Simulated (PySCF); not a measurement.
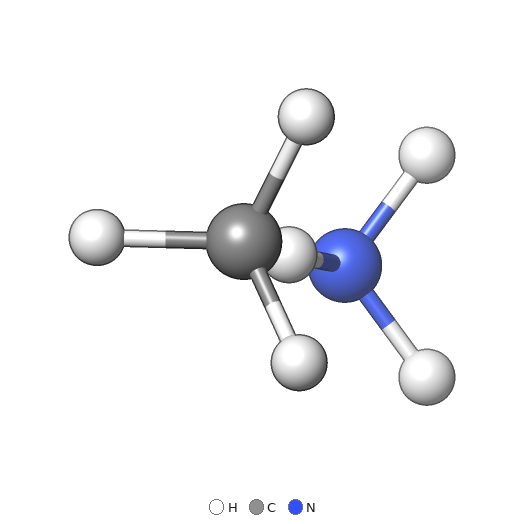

Charge 0, doublet. Geometry: start. Level of theory: UKS PBE0-D4/def2-SVP, density fitting (PySCF 2.14.0).

**What is the ⟨S²⟩ of the determinant?**

0.758.

Time and hardware: the PBE0-D4/def2-SVP run behind this (8 atoms in its input) took 81 s of wall time on 4 threads of virtual AMD Turin. The host was shared, so the time is rough.
